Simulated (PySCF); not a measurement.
## Run report: COSe, geometry relaxation

The run: geometry relaxation of COSe. Method and program: MP2/STO-3G, RHF (PySCF 2.14.0).

The geometry comes from this level: PBE0-D4/def2-TZVP. Figures and captions count atoms from 1; the log counts them from 0 in places.

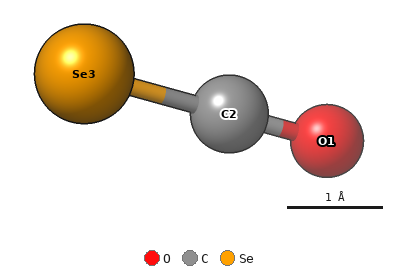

Figure 1. The structure as given in the input (ball-and-stick view, seen at a tilt; atoms are numbered from 1 in the order of the input).

**Results in brief**

| quantity | value |
| --- | --- |
| outcome | converged |
| total energy | −2484.976259 hartree |
| SCF energy | −2484.787430 hartree |
| correlation energy | −0.188829 hartree |
| basis functions | 28 |
| HOMO of the SCF reference | −7.75 eV |
| LUMO of the SCF reference | 6.20 eV |
| hardware | 1 thread of Arm Neoverse V1, 24 GiB of memory available, shared host |
| wall time | 4.5 s |
| peak memory | 0.15 GiB |

**Input (calc.py)**
```python
from pyscf import gto, mp
from pyscf.geomopt.geometric_solver import kernel as optimise

mol = gto.Mole()
mol.atom = '''
O     -1.549500     1.880126    -0.654828
C     -0.215656     0.261689    -0.091141
Se     1.765174    -2.141797     0.745969
'''
mol.max_memory = 1860
mol.charge = 0
mol.spin = 0
mol.basis = 'sto-3g'
mol.verbose = 3
mol.unit = 'bohr'
mol.build()

hf = mol.RHF()
hf.conv_tol = 1e-10
hf.kernel()
if not hf.converged:
    hf = hf.newton().run(hf.mo_coeff, hf.mo_occ)
pt = mp.MP2(hf, frozen=11).run()
converged, mol_eq = optimise(pt, maxsteps=60, convergence_set='GAU_TIGHT')
print('converged:', converged)
print(mol_eq.tostring())

hf.reset(mol_eq)
mol = mol_eq
hf.kernel()
if not hf.converged:
    hf = hf.newton().run(hf.mo_coeff, hf.mo_occ)
pt = mp.MP2(hf, frozen=11).run()
energy = pt.e_tot
print('Final energy', energy)
```

Launched with:
```bash
OMP_NUM_THREADS=1 python calc.py
```

**What the program printed**
```
converged SCF energy = -2484.79242194863
E(RMP2) = -2484.96380210671  E_corr = -0.171380158084778
E(SCS-RMP2) = -2484.95741715398  E_corr = -0.164995205347128

#|     Arguments passed to driver run_optimizer():      |#
convergence_set           GAU_TIGHT
customengine              <pyscf.geomopt.geometric_solver.PySCFEngine object>
maxiter                   60
----------------------------------------------------------
Custom engine selected.
Bonds will be generated from interatomic distances less than 1.20 times sum of covalent radii
9 internal coordinates being used (instead of 9 Cartesians)
Internal coordinate system (atoms numbered from 1):
Distance 1-2
Distance 2-3
LinearAngleX 1-2-3
LinearAngleY 1-2-3
Translation-X 1-3
Translation-Y 1-3
Translation-Z 1-3
Rotation-A 1-3
Rotation-B 1-3
Rotation-C 1-3
<class 'geometric.internal.Distance'> : 2
<class 'geometric.internal.LinearAngle'> : 2
<class 'geometric.internal.TranslationX'> : 1
<class 'geometric.internal.TranslationY'> : 1
<class 'geometric.internal.TranslationZ'> : 1
<class 'geometric.internal.RotationA'> : 1
<class 'geometric.internal.RotationB'> : 1
<class 'geometric.internal.RotationC'> : 1
> ===== Optimization Info: ====
> Job type: Energy minimization
> Maximum number of optimization cycles: 60
> Initial / maximum trust radius (Angstrom): 0.100 / 0.300
> Convergence Criteria:
> Will converge when all 5 criteria are reached:
>  |Delta-E| < 1.00e-06
>  RMS-Grad  < 1.00e-05
>  Max-Grad  < 1.50e-05
>  RMS-Disp  < 4.00e-05
>  Max-Disp  < 6.00e-05
> === End Optimization Info ===

Geometry optimization cycle 1
Cartesian coordinates (Angstrom)
 Atom        New coordinates             dX        dY        dZ
   O  -0.819960   0.994920  -0.346520    0.000000  0.000000  0.000000
   C  -0.114120   0.138480  -0.048230    0.000000  0.000000  0.000000
  Se   0.934090  -1.133390   0.394750   -0.000000  0.000000  0.000000
converged SCF energy = -2484.79242194863
E(RMP2_Scanner) = -2484.96380210061  E_corr = -0.171380151987702
E(SCS-RMP2_Scanner) = -2484.95741714813  E_corr = -0.164995199505611
--------------- RMP2_Scanner gradients ---------------
         x                y                z
0 O     0.1097916142    -0.1332174523     0.0463983911
1 C    -0.1247078844     0.1513167013    -0.0527021470
2 Se     0.0149162702    -0.0180992490     0.0063037559
----------------------------------------------
cycle 1: E = -2484.9638021  dE = -2484.96  norm(grad) = 0.271606
Step    0 : Gradient = 1.568e-01/2.030e-01 (rms/max) Energy = -2484.9638021006
Hessian Eigenvalues: 5.00000e-02 5.00000e-02 5.00000e-02 ... 2.50000e-01 3.51025e-01 1.35125e+00

Geometry optimization cycle 2
Cartesian coordinates (Angstrom)
 Atom        New coordinates             dX        dY        dZ
   O  -0.841128   1.020606  -0.355466   -0.021168  0.025686 -0.008946
   C  -0.092293   0.111994  -0.039005    0.021827 -0.026486  0.009225
  Se   0.933431  -1.132590   0.394471   -0.000659  0.000800 -0.000279
converged SCF energy = -2484.78871758612
E(RMP2_Scanner) = -2484.97616913293  E_corr = -0.187451546813398
E(SCS-RMP2_Scanner) = -2484.96852071132  E_corr = -0.179803125194837
--------------- RMP2_Scanner gradients ---------------
         x                y                z
0 O     0.0057398231    -0.0069646759     0.0024257107
1 C    -0.0017923669     0.0021750686    -0.0007575226
2 Se    -0.0039474562     0.0047896073    -0.0016681881
----------------------------------------------
cycle 2: E = -2484.97616913  dE = -0.012367  norm(grad) = 0.0117115
Step    1 : Displace = 2.859e-02/3.554e-02 (rms/max) Trust = 1.000e-01 (=) Grad = 6.762e-03/9.345e-03 (rms/max) E (change) = -2484.9761691329 (-1.237e-02) Quality = 0.977
Hessian Eigenvalues: 5.00000e-02 5.00000e-02 5.00000e-02 ... 2.50000e-01 3.64336e-01 1.26119e+00

Geometry optimization cycle 3
Cartesian coordinates (Angstrom)
 Atom        New coordinates             dX        dY        dZ
   O  -0.844863   1.025138  -0.357044   -0.003735  0.004532 -0.001578
   C  -0.093423   0.113364  -0.039482   -0.001130  0.001370 -0.000477
  Se   0.938296  -1.138492   0.396527    0.004864 -0.005902  0.002056
converged SCF energy = -2484.78753369701
E(RMP2_Scanner) = -2484.9762542463  E_corr = -0.188720549292507
E(SCS-RMP2_Scanner) = -2484.96851915233  E_corr = -0.180985455324013
--------------- RMP2_Scanner gradients ---------------
         x                y                z
0 O     0.0009222240    -0.0011190765     0.0003897539
1 C    -0.0020608179     0.0025006705    -0.0008709424
2 Se     0.0011385939    -0.0013815940     0.0004811885
----------------------------------------------
cycle 3: E = -2484.97625425  dE = -8.51134e-05  norm(grad) = 0.00411708
Step    2 : Displace = 5.862e-03/7.920e-03 (rms/max) Trust = 1.414e-01 (+) Grad = 2.377e-03/3.355e-03 (rms/max) E (change) = -2484.9762542463 (-8.511e-05) Quality = 0.880
Hessian Eigenvalues: 5.00000e-02 5.00000e-02 5.00000e-02 ... 2.50000e-01 4.66747e-01 1.09720e+00

Geometry optimization cycle 4
Cartesian coordinates (Angstrom)
 Atom        New coordinates             dX        dY        dZ
   O  -0.844710   1.024952  -0.356980    0.000153 -0.000186  0.000065
   C  -0.092880   0.112705  -0.039253    0.000543 -0.000659  0.000229
  Se   0.937600  -1.137648   0.396233   -0.000696  0.000844 -0.000294
converged SCF energy = -2484.78745251122
E(RMP2_Scanner) = -2484.97625904862  E_corr = -0.18880653739662
E(SCS-RMP2_Scanner) = -2484.96851490302  E_corr = -0.181062391793238
--------------- RMP2_Scanner gradients ---------------
         x                y                z
0 O     0.0001361659    -0.0001652613     0.0000575538
1 C    -0.0002079993     0.0002524522    -0.0000879178
2 Se     0.0000718333    -0.0000871909     0.0000303640
----------------------------------------------
cycle 4: E = -2484.97625905  dE = -4.80232e-06  norm(grad) = 0.000421396
Step    3 : Displace = 8.420e-04/1.133e-03 (rms/max) Trust = 2.000e-01 (+) Grad = 2.433e-04/3.387e-04 (rms/max) E (change) = -2484.9762590486 (-4.802e-06) Quality = 1.083
Hessian Eigenvalues: 5.00000e-02 5.00000e-02 5.00000e-02 ... 2.50000e-01 4.52919e-01 1.03993e+00

Geometry optimization cycle 5
Cartesian coordinates (Angstrom)
 Atom        New coordinates             dX        dY        dZ
   O  -0.844728   1.024974  -0.356988   -0.000018  0.000022 -0.000008
   C  -0.092830   0.112644  -0.039232    0.000050 -0.000061  0.000021
  Se   0.937568  -1.137609   0.396219   -0.000032  0.000039 -0.000014
converged SCF energy = -2484.78743092241
E(RMP2_Scanner) = -2484.97625911246  E_corr = -0.188828190049283
E(SCS-RMP2_Scanner) = -2484.96851312998  E_corr = -0.181082207569973
--------------- RMP2_Scanner gradients ---------------
         x                y                z
0 O     0.0000026963    -0.0000032915     0.0000011439
1 C    -0.0000014115     0.0000017470    -0.0000006042
2 Se    -0.0000012848     0.0000015445    -0.0000005397
----------------------------------------------
cycle 5: E = -2484.97625911  dE = -6.38365e-08  norm(grad) = 5.39901e-06
Step    4 : Displace = 5.879e-05/8.209e-05 (rms/max) Trust = 2.828e-01 (+) Grad = 3.117e-06/4.406e-06 (rms/max) E (change) = -2484.9762591125 (-6.384e-08) Quality = 1.668
Hessian Eigenvalues: 5.00000e-02 5.00000e-02 5.00000e-02 ... 2.50000e-01 4.60272e-01 1.01795e+00

Geometry optimization cycle 6
Cartesian coordinates (Angstrom)
 Atom        New coordinates             dX        dY        dZ
   O  -0.844730   1.024976  -0.356988   -0.000001  0.000002 -0.000001
   C  -0.092830   0.112644  -0.039232   -0.000000 -0.000000 -0.000000
  Se   0.937569  -1.137611   0.396220    0.000001 -0.000002  0.000001
converged SCF energy = -2484.7874303173
E(RMP2_Scanner) = -2484.97625907698  E_corr = -0.188828759681368
E(SCS-RMP2_Scanner) = -2484.96851305031  E_corr = -0.181082733012173
--------------- RMP2_Scanner gradients ---------------
         x                y                z
0 O     0.0000004191    -0.0000005155     0.0000001787
1 C    -0.0000005337     0.0000006604    -0.0000002284
2 Se     0.0000001146    -0.0000001449     0.0000000497
----------------------------------------------
cycle 6: E = -2484.97625908  dE = 3.54771e-08  norm(grad) = 1.1327e-06
```

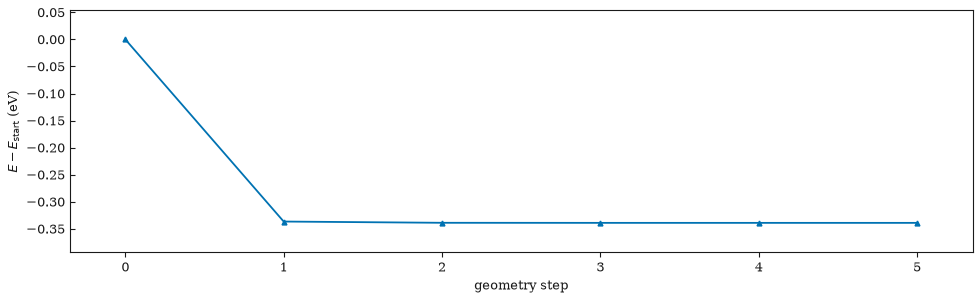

Figure 2. Progress of the relaxation, step by step (steps are counted from 0).

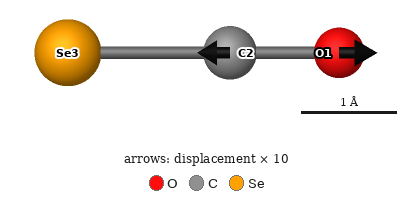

Figure 3. The starting structure with the displacements as black arrows, magnified 10 times (ball-and-stick view, seen at a tilt). The two geometries are laid on each other by the best rigid fit. O1 moves most after the best rigid fit: 0.040 Å. Largest moves by element: O 0.040 Å, C 0.035 Å, Se 0.006 Å. Among the contacts that change: O1–C2 1.149 → 1.224 Å, C2–Se3 1.707 → 1.678 Å. Over 5 geometry steps the energy falls by 0.339 eV. The largest force component goes from 7.8 to under 0.0001 eV/Å. (Atoms are counted from 1 in the order of the input.)

```
Step    5 : Displace = 1.941e-06/2.397e-06 (rms/max) Trust = 3.000e-01 (+) Grad = 6.540e-07/8.793e-07 (rms/max) E (change) = -2484.9762590770 (+3.548e-08) Quality = -2459.338
Hessian Eigenvalues: 5.00000e-02 5.00000e-02 5.00000e-02 ... 2.50000e-01 4.60272e-01 1.01795e+00
Converged! =D

converged: True
O          -0.84472957        1.02497595       -0.35698811
C          -0.09283000        0.11264419       -0.03923177
Se          0.93756910       -1.13761062        0.39621988
converged SCF energy = -2484.7874303173
E(RMP2) = -2484.97625905887  E_corr = -0.188828741571913
E(SCS-RMP2) = -2484.96851303351  E_corr = -0.181082716211523
Final energy -2484.976259058867
```

**Trajectory as extended XYZ (Å, eV, eV/Å), 6 frames, from step=0 to step=5**
```
3
Properties=species:S:1:pos:R:3:forces:R:3 step=0 energy=-67619.30983
O    -0.8200    0.9949   -0.3465   -5.6457   6.8503  -2.3859
C    -0.1141    0.1385   -0.0482    6.4127  -7.7810   2.7101
Se    0.9341   -1.1334    0.3947   -0.7670   0.9307  -0.3242
3
Properties=species:S:1:pos:R:3:forces:R:3 step=1 energy=-67619.64635
O    -0.8411    1.0206   -0.3555   -0.2952   0.3581  -0.1247
C    -0.0923    0.1120   -0.0390    0.0922  -0.1118   0.0390
Se    0.9334   -1.1326    0.3945    0.2030  -0.2463   0.0858
3
Properties=species:S:1:pos:R:3:forces:R:3 step=2 energy=-67619.64867
O    -0.8449    1.0251   -0.3570   -0.0474   0.0575  -0.0200
C    -0.0934    0.1134   -0.0395    0.1060  -0.1286   0.0448
Se    0.9383   -1.1385    0.3965   -0.0585   0.0710  -0.0247
3
Properties=species:S:1:pos:R:3:forces:R:3 step=3 energy=-67619.64880
O    -0.8447    1.0250   -0.3570   -0.0070   0.0085  -0.0030
C    -0.0929    0.1127   -0.0393    0.0107  -0.0130   0.0045
Se    0.9376   -1.1376    0.3962   -0.0037   0.0045  -0.0016
3
Properties=species:S:1:pos:R:3:forces:R:3 step=4 energy=-67619.64880
O    -0.8447    1.0250   -0.3570   -0.0001   0.0002  -0.0001
C    -0.0928    0.1126   -0.0392    0.0001  -0.0001   0.0000
Se    0.9376   -1.1376    0.3962    0.0001  -0.0001   0.0000
3
Properties=species:S:1:pos:R:3:forces:R:3 step=5 energy=-67619.64880
O    -0.8447    1.0250   -0.3570    0.0000   0.0000   0.0000
C    -0.0928    0.1126   -0.0392    0.0000   0.0000   0.0000
Se    0.9376   -1.1376    0.3962    0.0000   0.0000   0.0000
```

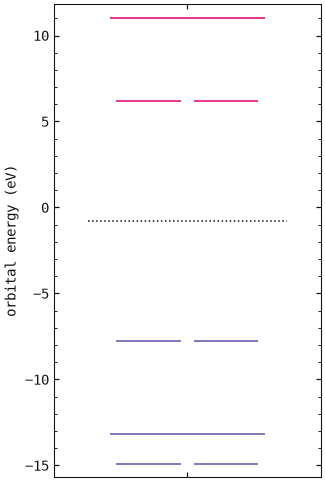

Figure 4. Orbital energies near the frontier (SCF reference); the dotted line parts filled from empty levels, and levels within 0.02 eV of each other stand side by side. Highest filled −7.75 eV, lowest empty 6.20 eV, 13.95 eV apart.
